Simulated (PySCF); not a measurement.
**C6H10Zr (Zr(C5H4Me)H3): density, localisation and related maps**

Input

```
{"job": {"kind": "uv", "xc": "wB97X-D", "basis": "def2-SVPD", "ip": false, "nstates": 10}, "charge": 0, "multiplicity": 1}
Zr    -0.299404    -0.438918    -1.573983
C      0.359052     0.504766     0.622914
C      1.247971     1.704315     0.667396
C     -1.060885     0.510533     0.578031
C     -1.507716    -0.834240     0.531976
C     -0.372478    -1.676295     0.554689
C      0.779702    -0.851246     0.609170
H      2.217894     1.499145     0.192579
H      1.439705     2.001555     1.711424
H      0.787211     2.563314     0.158413
H     -1.691688     1.397573     0.580870
H     -2.544009    -1.164505     0.462464
H     -0.386558    -2.764504     0.513911
H      1.814524    -1.189234     0.634544
H      1.521783    -0.448504    -1.978187
H     -1.146015     1.157209    -2.039888
H     -1.187631    -1.971565    -2.166064
```

Launched as:

```sh
OMP_NUM_THREADS=1 python probes_run.py task.json out
```

Geometry: PBE0-D3(BJ)/def2-SVP; core potentials replace the inner electrons of Zr.

All numbers below come from wB97X-D/def2-SVPD, SCF density, gas phase, scalar-relativistic core potentials on the heavy atoms in PySCF 2.14.0.

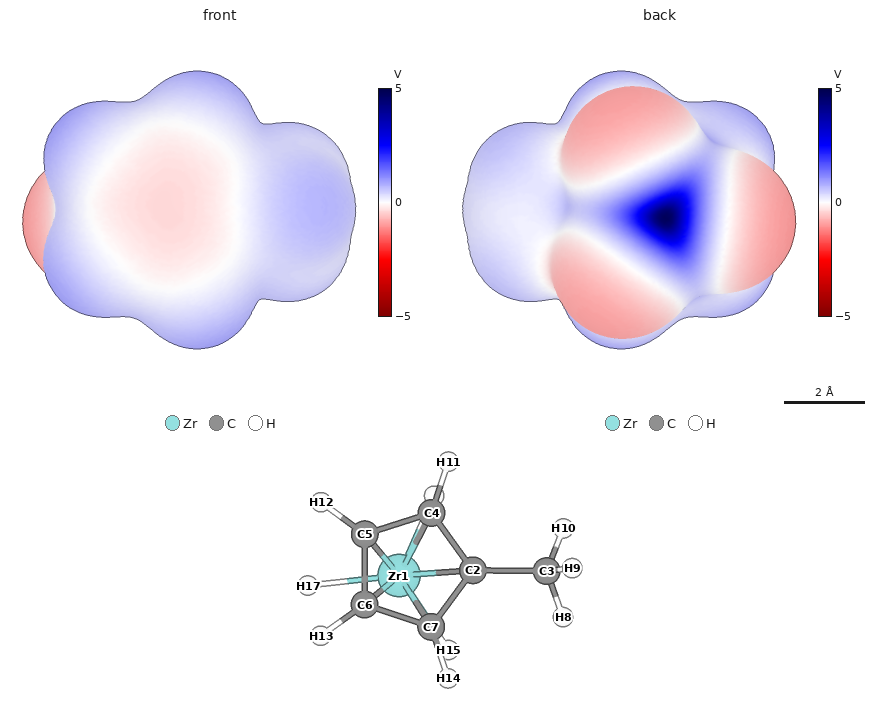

Figure 1. The electrostatic potential painted on the density surface at 0.001 e/bohr³, seen from the front and from behind; red is negative and blue positive. The bare structure is drawn below in the same view.

### Where is the surface potential most negative and most positive?

The most negative region (about −0.9 V) lies over H17, the most positive (about +3.8 V) over Zr1.

### What dipole moment does the calculation give?

Its dipole moment is 1.95 D.

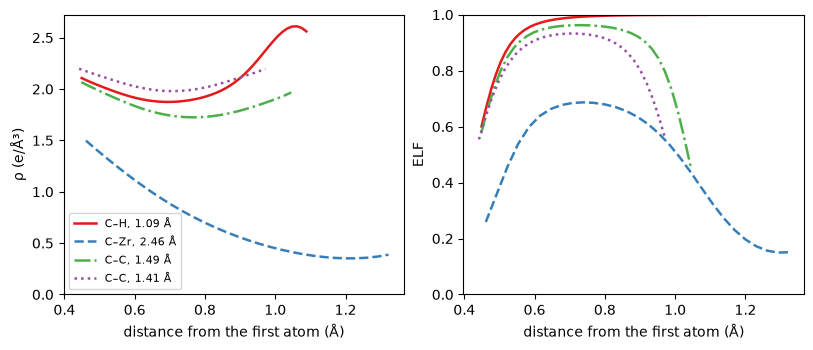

Figure 2. Electron density and electron localisation function along straight lines between neighbouring atoms. The curves leave out the atomic cores.

### Compare the contacts.

C–H (1.09 Å): ρ is about 2 e/Å³ halfway; the ELF climbs to about 1 towards the hydrogen, as it does in any bond to H: a covalent bond by its length.
C–Zr (2.46 Å): ρ at the midpoint is about 0.35 e/Å³; the ELF peaks at about 0.70 in the valence shell of C, 0.7 Å from its nucleus, and is about 0.15 at the midpoint.
C–C (1.49 Å): the density is about 1.7 e/Å³ at the midpoint; the ELF peaks at about 0.95 between the atoms (a shared electron pair).
C–C (1.41 Å): ρ is about 2 e/Å³ halfway; the ELF peaks at about 0.95 between the atoms, as expected for localised, covalent bonding.

Cost: the TDDFT wB97X-D/def2-SVPD run behind this (17 atoms in its input) took 68 s (wall time) on one thread of Arm Neoverse V1, with a peak memory of 1.2 GiB. The host was shared with other jobs.
